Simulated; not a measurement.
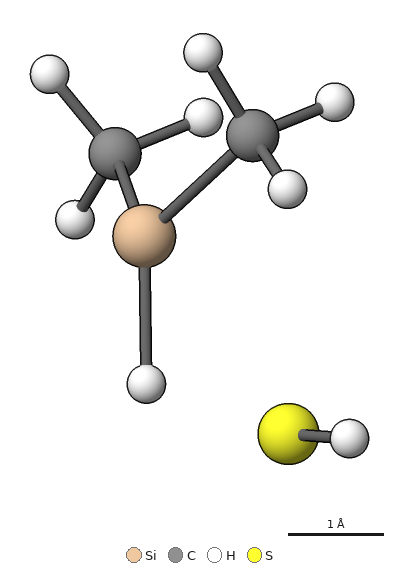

Starting structure of C₂H₈SSi. Style: ball-and-stick. Shown from a free direction.

The reaction that was planned forms Si1–H4, Si1–S5 and breaks H4–S5 (atoms numbered from 1 in input order).

The calculation used RKS PBE0-D4/def2-SVP.

Input
```yaml
crystal:
  periodic: [false, false, false]
  atoms:
    - {symbol: Si, position_ang: [-0.329200, 0.576100, 0.293500]}
    - {symbol: C, position_ang: [1.093200, 0.040300, 1.425300]}
    - {symbol: C, position_ang: [-1.313100, -0.943400, -0.283100]}
    - {symbol: H, position_ang: [-0.163700, 1.835400, -0.610100]}
    - {symbol: S, position_ang: [1.039400, 1.399100, -1.880700]}
    - {symbol: H, position_ang: [1.627200, -0.809000, 1.001300]}
    - {symbol: H, position_ang: [1.807700, 0.849200, 1.546000]}
    - {symbol: H, position_ang: [0.741700, -0.244200, 2.414000]}
    - {symbol: H, position_ang: [-1.914000, -1.353200, 0.524500]}
    - {symbol: H, position_ang: [-0.647300, -1.730300, -0.634700]}
    - {symbol: H, position_ang: [-1.987200, -0.691200, -1.097100]}
    - {symbol: H, position_ang: [0.045400, 1.071100, -2.698800]}
basis:
  gaussian: {orbitals: def2-SVP}
hamiltonian: {xc: pbe0, dispersion: d4}
relax: {f_tol: 0.08, max_steps: 120, escape_saddle: false, constraints: [{distance: [0, 3]}, {distance: [0, 4]}, {distance: [3, 4]}]}
```

### Predict the outcome.

H12 moves most after the best rigid fit: 0.11 Å. Largest moves by element: H 0.11 Å, S 0.10 Å, C 0.04 Å, Si 0.01 Å. Near-neighbour distances that change, for instance: S5–H12 1.328 → 1.351 Å, Si1–C2 1.895 → 1.878 Å, C2–H6 1.089 → 1.101 Å. Bond angles that change, for instance: Si1–C2–H8 112.0° → 109.6°. The optimiser took 6 steps.

The structure at the end:

```xyz
12

Si   -0.3276    0.5726    0.3016
C     1.0851    0.0477    1.4214
C    -1.2877   -0.9259   -0.3019
H    -0.1053    1.8141   -0.6144
S     1.0502    1.3010   -1.9004
H     1.6345   -0.8090    1.0006
H     1.7881    0.8787    1.5802
H     0.6860   -0.2499    2.4056
H    -1.8600   -1.3573    0.5368
H    -0.6071   -1.7019   -0.6864
H    -2.0040   -0.6546   -1.0913
H    -0.0521    1.0844   -2.6518
```

After the run, drawn alike:

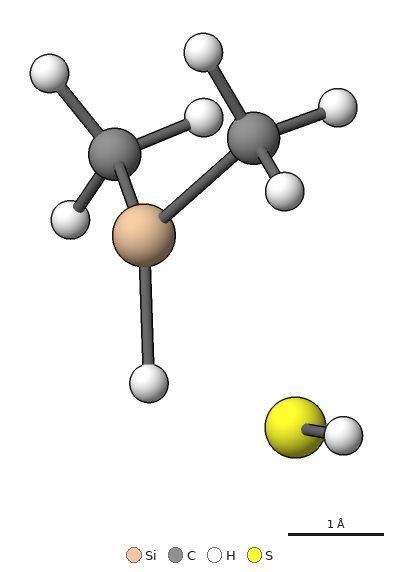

Timing: the PBE0-D4/def2-SVP run behind this (12 atoms in its input) took 12 s of wall time on 4 threads (processor not recorded). The program was a development build.
